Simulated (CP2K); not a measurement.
# Carboxyacetonitrile: C 1s absorption

The C K edge of one free molecule of carboxyacetonitrile (C₃H₃NO₂), computed by linear-response time-dependent DFT in CP2K (PBE with 45 % exact exchange, aug-cc-pVDZ basis) at a relaxed geometry; the core level is corrected by the GW2X method. Each line is drawn as a Gaussian of 0.5 eV full width. Dashed lines mark the ionisation thresholds.

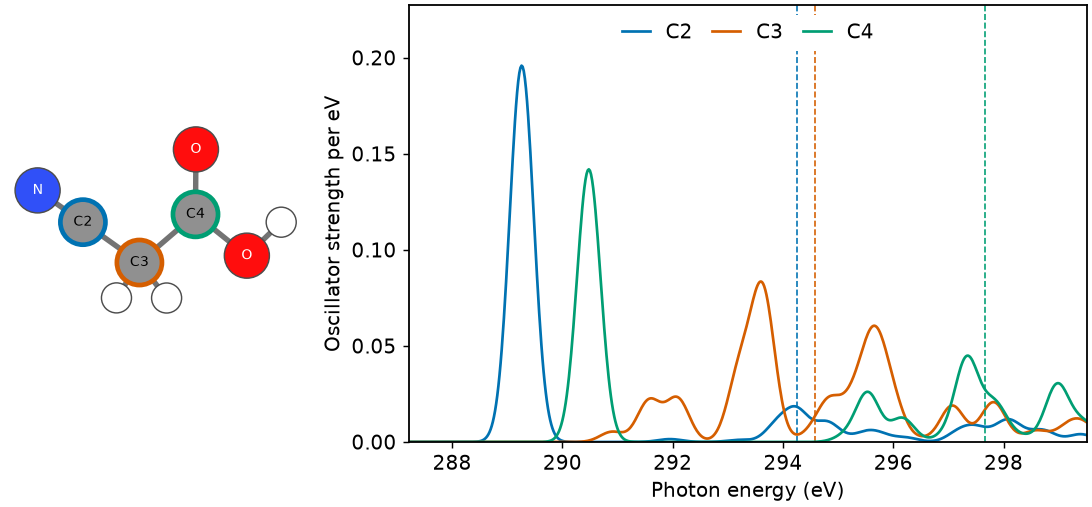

**Which C atom has its first maximum at the lowest photon energy?** C2 (bonded to C and N), at 289.3 eV.

**How far apart are the first maxima of C2 and C3?** 2.3 eV.

The level of C4 is the deepest: its ionisation energy, 297.7 eV, exceeds that of C2 by 3.4 eV. C 1s lines computed in this way lie anywhere from about right to 2.5 eV too high, depending on the molecule; vibrations are left out. Lines above the threshold stand for a continuum and depend on the basis set.

The run (CP2K, core-level spectrum, PBEh(45%), all-electron, C3H3NO2, 9 atoms, basis aug-cc-pVDZ) took 26 s on 2 threads of Arm Neoverse V2, shared host.
